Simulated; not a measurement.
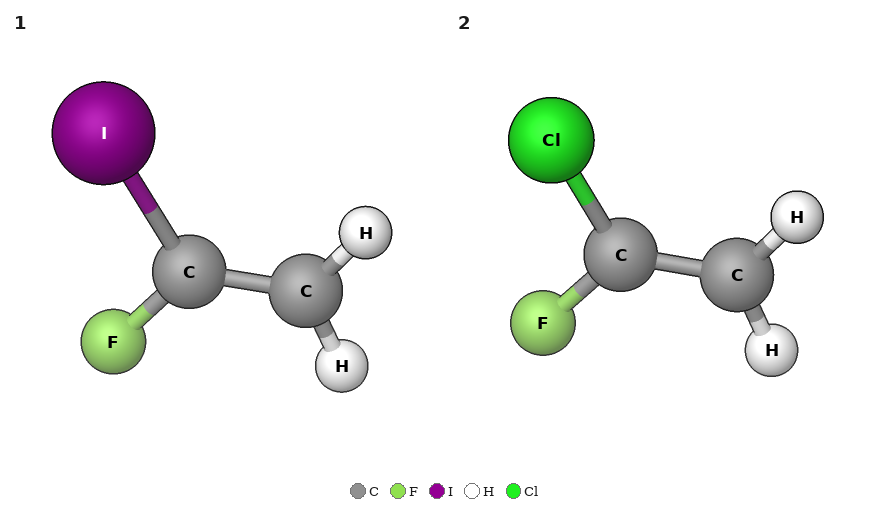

2 molecules with one skeleton, seen from the same side and at one scale. Each species is neutral and a spin singlet. Computed geometries: PBE0-D4/def2-TZVP optimisations, one conformation each. Properties computed with an electronic-structure code. Elements past Kr carry core potentials.

One atom differs, called X below: I in panel 1, Cl in panel 2. Their formulas are C2H2FI (`C=C(F)I`), C2H2ClF (`C=C(F)Cl`).

Question: In which is the HOMO energy (Kohn–Sham orbital) higher (ωB97M-V/def2-QZVPP)?

Answer: In panel 1 (X = I).

Question: In which is the HOMO–LUMO gap larger (ωB97M-V/def2-QZVPP)?

Answer: In panel 2 (X = Cl).

Give the values. With PBE0-D4/def2-TZVP: length of X–C (Å), angle F–C–X (°). With ωB97M-V/def2-QZVPP: HOMO energy (Kohn–Sham orbital) (eV), HOMO–LUMO gap (eV). With PBE-D4/def2-TZVPP: dipole moment (D).

```tsv
quantity	1 (I)	2 (Cl)	2 − 1
length of X–C (Å)	2.077	1.709	−0.368
angle F–C–X (°)	112.5	111.8	−0.7
HOMO energy (Kohn–Sham orbital) (eV)	−9.45	−9.91	−0.46
HOMO–LUMO gap (eV)	10.32	11.79	+1.47
dipole moment (D)	1.04	1.07	+0.03
```

Wall time of the runs with 6 atoms in the input: PBE-D4/def2-TZVPP single point (2 runs), 1.7 to 2.6 s each; wB97M-V/def2-QZVPP single point (2 runs), 11 to 19 s each; PBE0-D4/def2-TZVP relaxation (2 runs), 22 to 24 s each. They ran on 2 threads (processor not recorded). Each time covers all that its run computed. The program was a development build.
